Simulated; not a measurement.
# Ligand exchange: C2H5I + GaCl3 → CH2ClI + Ga(CH3)Cl2

Species: C2H5I (iodoethane) `CCI`, singlet; GaCl3 (gallium trichloride (monomer)) `[Cl][Ga]([Cl])[Cl]`, singlet; CH2ClI (chloroiodomethane) `ClCI`, singlet; Ga(CH3)Cl2, singlet. The partners trade CH3 for Cl: C–CH3 and Ga–Cl bonds give way to C–Cl and Ga–CH3.

Shapes, held fixed at every level: PBE0-D4/def2-TZVP. Programs: an electronic-structure code. Electronic energies: no zero-point or thermal term.

```
               level                    kind  ΔE (kJ/mol)  less CCSD(T)/def2-TZVPP core time (sum over the molecules)
r2SCAN-D4/def2-TZVPP                meta-GGA       +142.2                     -2.9                               47 s
 BHLYP-D4/def2-TZVPP           global hybrid       +150.8                     +5.7                               34 s
  PBE0-D4/def2-TZVPP           global hybrid       +140.6                     -4.5                               30 s
  wB97X-V/def2-TZVPP  range-separated hybrid       +142.5                     -2.6                               74 s
      MP2/def2-TZVPP     perturbation theory       +145.3                     +0.2                                  –
    CCSD(T)/def2-SVP   coupled cluster or CI       +169.8                    +24.7                               30 s
       CCSD/def2-SVP   coupled cluster or CI       +171.3                    +26.2                                  –
  CCSD(T)/def2-TZVPP   coupled cluster or CI       +145.1                      0.0                            9.2 min
```

The highest level, CCSD(T)/def2-TZVPP, gives ΔE = +145.1 kJ/mol; the levels span +140.6 to +171.3. The column of differences is taken from that level and isn't an error. No measured value is set beside it here. For atoms past krypton def2 sets carry core potentials with scalar relativity. Relativity is left out for Ga unless named. Correlated rows may include outer-core shells of Ga, I, which these sets cover unevenly. Core time is wall time times threads, on shared x86 and Arm servers, and rough.

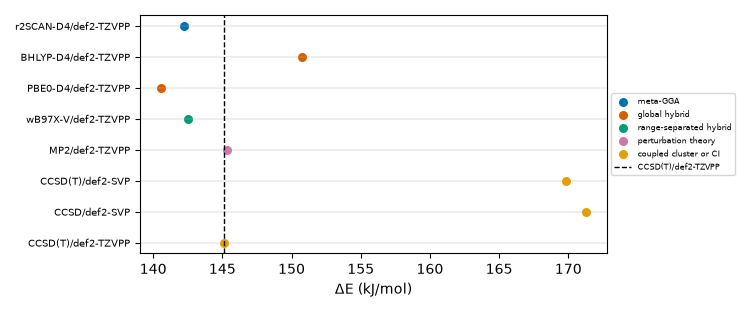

The values of the table, level by level.

Wall-clock times with 4 to 8 atoms in the input: PBE0-D4/def2-TZVPP single point (4 runs), 1.2 to 3.8 s each; BHLYP-D4/def2-TZVPP single point (4 runs), 1.6 to 4 s each; CCSD(T)/def2-SVP single point (4 runs), 0.8 to 3.3 s each; r2SCAN-D4/def2-TZVPP single point (4 runs), 2.5 to 5.5 s each; wB97X-V/def2-TZVPP single point (4 runs), 3.4 to 8 s each; CCSD(T)/def2-TZVPP single point (4 runs), 8 to 70 s each; PBE0-D4/def2-TZVP vibrational analysis (3 runs), 19 to 82 s each. They ran on 2 to 4 threads of Arm Neoverse V1 or Arm Neoverse V2 (where recorded). This isn't a like-for-like benchmark. Some hosts were shared, and the program was a development build.
